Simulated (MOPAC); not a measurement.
# CH3F2ISn (SMILES [CH3][Sn]([F])([F])[I]): AM1

What is the vertical ionisation energy of CH3F2ISn at AM1? 

The calculation is run with MOPAC 23.2.5.

2 further runs of the same task are left out: 2 set aside as unsound or not needed.

## (1) The system as given

CH3F2ISn has 8 atoms, charge 0, and is taken as a singlet. SMILES: `[CH3][Sn]([F])([F])[I]`. Geometry: optimised at AM1.

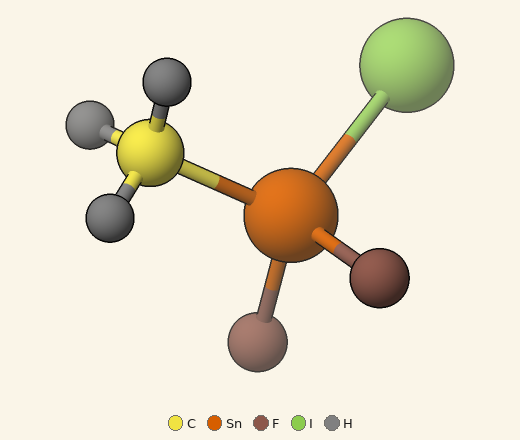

Viewed from a chosen angle; carbon yellow, tin orange, fluorine brown, iodine green, hydrogen grey.

## (2) The harmonic vibrations at AM1

ch3f2isn.mop

```
AM1 THERMO FORCE AUX(PRECISION=9) THREADS=1
CH3F2ISn
[CH3][Sn]([F])([F])[I]
C     -0.803836 +1    -0.475185 +1     0.687399 +1
Sn     0.667446 +1     0.293205 +1    -0.525425 +1
F      2.346863 +1     0.049046 +1     0.277173 +1
F      0.888532 +1    -0.804054 +1    -2.032528 +1
I      0.264573 +1     2.932496 +1    -1.246236 +1
H     -0.905637 +1     0.087341 +1     1.642602 +1
H     -0.550547 +1    -1.530151 +1     0.943742 +1
H     -1.801532 +1    -0.479738 +1     0.193564 +1
```

Started as:

```
$ mopac ch3f2isn.mop
```

ch3f2isn.out:

```text
MOPAC v23.2.5
AM1 CALCULATION RESULTS
[...]
           Empirical Formula: C H3 Sn F2 I  =     8 atoms
      MOLECULAR POINT GROUP   :   Cs
[...]
 DIPOLE           X         Y         Z       TOTAL
 POINT-CHG.    -2.391    -1.028    -1.422     2.966
 HYBRID        -0.949     1.200     1.659     2.257
 SUM           -3.340     0.172     0.236     3.352
          GRADIENT NORM =   0.00719
[...]
         ENERGY IS NOT MEANINGFULL. ZERO POINT ENERGY PRINTED
[...]
 FREQUENCY          -156.27         C 1 -- H 7         +36.0% (-99.9%)      0.0%
[...]
 FREQUENCY           -55.77         C 1 -- Sn2         +29.1% (-99.9%)      2.5%
[...]
 FREQUENCY          1386.62         C 1 -- H 6         +44.1% ( 57.3%)      2.6%
[...]
 FREQUENCY          3052.66         C 1 -- H 7         +69.6% ( 85.9%)     99.1%
[...]
 FREQUENCY          3059.59         C 1 -- H 6         +49.1% ( 72.2%)     96.6%
[...]
 FREQUENCY          3154.95         C 1 -- H 8         +35.7% ( 57.4%)     97.7%
[...]
   TEMP. (K)   PARTITION FUNCTION   H.O.F.    ENTHALPY  HEAT CAPACITY ENTROPY
                                   KCAL/MOL   CAL/MOLE    CAL/K/MOL  CAL/K/MOL
 298.00  VIB.     0.3235D+03                  3445.4989    18.7783    23.0464
         ROT.     0.7711D+06                   888.2803     2.9808    29.9185
         INT.     0.2494D+09                  4333.7792    21.7591    52.9649
         TRA.     0.4989D+28                  1480.4672     4.9680    42.9769
         TOT.                     -123.396    5814.2464    26.7271    95.9418
 200.00  VIB.     0.4199D+02                  1767.5503    15.2813    16.2649
         ROT.     0.4240D+06                   596.1613     2.9808    28.7298
[...]
           FORCE CONSTANT IN CARTESIAN COORDINATES (Millidynes/A)
    ATOM   CHEMICAL       X               Y               Z
   NUMBER   SYMBOL  FORCE CONSTANT  FORCE CONSTANT  FORCE CONSTANT
      1       C        4.871709        7.219176        7.208803
      2      Sn        3.668266        5.480315        4.878242
      3       F        0.683220        4.121910        0.160326
      4       F        0.682922        0.555983        3.726551
      5       I        0.243594        0.389829        0.684467
      6       H        1.080681        1.339240        3.966229
      7       H        0.934015        2.080107        3.387649
      8       H        1.081040        4.628823        0.676287
[...]
 * JOB ENDED NORMALLY *
[...]
```

It took 0.12 s on 1 thread of Arm Neoverse V2, shared host.

## (3) The doublet cation: the energy at AM1

input.mop

```
DISP CHARGE=1 UHF 1SCF AM1 AUX(PRECISION=9) THREADS=1
CH3F2ISn

C -0.803836 1 -0.475185 1 0.687399 1
Sn 0.667446 1 0.293205 1 -0.525425 1
F 2.346863 1 0.049046 1 0.277173 1
F 0.888532 1 -0.804054 1 -2.032528 1
I 0.264573 1 2.932496 1 -1.246236 1
H -0.905637 1 0.087341 1 1.642602 1
H -0.550547 1 -1.530151 1 0.943742 1
H -1.801532 1 -0.479738 1 0.193564 1
```

Started as:

```
$ mopac input.mop
```

input.out:

```text
MOPAC v23.2.5
AM1 CALCULATION RESULTS
[...]
           Empirical Formula: C H3 Sn F2 I  =     8 atoms
      MOLECULAR POINT GROUP   :   Cs
[...]
     SCF FIELD WAS ACHIEVED
[...]
                              SUM =         77.57050 KCAL/MOL = FINAL HEAT OF FORMATION
          TOTAL ENERGY            =      -1546.22326 EV
          ELECTRONIC ENERGY       =      -3464.52810 EV
          CORE-CORE REPULSION     =       1918.30485 EV
          COSMO AREA              =        147.21 SQUARE ANGSTROMS
          COSMO VOLUME            =        142.12 CUBIC ANGSTROMS
          IONIZATION POTENTIAL    =         15.482862 EV
          ALPHA SOMO LUMO (EV)    =        -15.483 -6.980
          BETA  SOMO LUMO (EV)    =        -15.496 -7.821
          NO. OF ALPHA ELECTRONS  =         16
          NO. OF BETA  ELECTRONS  =         15
          MOLECULAR WEIGHT        =        298.6260         POINT GROUP:  Cs
[...]
                             CARTESIAN COORDINATES
   1    C       -0.803836000    -0.475185000     0.687399000
   2   Sn        0.667446000     0.293205000    -0.525425000
   3    F        2.346863000     0.049046000     0.277173000
   4    F        0.888532000    -0.804054000    -2.032528000
   5    I        0.264573000     2.932496000    -1.246236000
   6    H       -0.905637000     0.087341000     1.642602000
   7    H       -0.550547000    -1.530151000     0.943742000
   8    H       -1.801532000    -0.479738000     0.193564000
           Empirical Formula: C H3 Sn F2 I  =     8 atoms
      MOLECULAR POINT GROUP   :   Cs
[...]
              NET ATOMIC CHARGES AND DIPOLE CONTRIBUTIONS
  ATOM NO.   TYPE          CHARGE      No. of ELECS.   s-Pop       p-Pop
    1          C          -0.693390        4.6934     1.27932     3.41407
    2         Sn           2.400118        1.5999     0.86989     0.73000
    3          F          -0.641600        7.6416     1.87718     5.76442
    4          F          -0.643216        7.6432     1.87700     5.76622
    5          I           0.189915        6.8101     1.98130     4.82879
    6          H           0.117242        0.8828     0.88276
    7          H           0.149809        0.8502     0.85019
    8          H           0.121122        0.8789     0.87888
 DIPOLE           X         Y         Z       TOTAL
 POINT-CHG.    -3.914     2.448     1.564     4.874
 HYBRID         0.535    -1.034     0.011     1.164
 SUM           -3.379     1.414     1.575     3.987
[...]
                    (S**2)  =    0.752025
[...]
 * JOB ENDED NORMALLY *
[...]
```

Run time: 0.06 s. Hardware: 1 thread of Arm Neoverse V2, shared host.

## (4) Outcome

At AM1:

```
                                          quantity                  value
                     run 2, AM1: heat of formation        -123.4 kcal/mol
            run 2, AM1: lowest harmonic wavenumber  156i cm⁻¹ (imaginary)
           run 2, AM1: highest harmonic wavenumber              3155 cm⁻¹
                      doublet cation: total energy           -56.82266 Eh
        doublet cation: HOMO energy (over α and β)              -15.48 eV
        doublet cation: LUMO energy (over α and β)               -7.82 eV
                 doublet cation: heat of formation          77.6 kcal/mol
                              doublet cation: ⟨S²⟩                  0.752
vertical ionisation energy (to the doublet cation)               8.715 eV
```

**Reading.** The vertical ionisation energy comes to 8.71 eV (201 kcal/mol). 2 modes are imaginary (lowest 156i cm⁻¹): a higher-order saddle point.
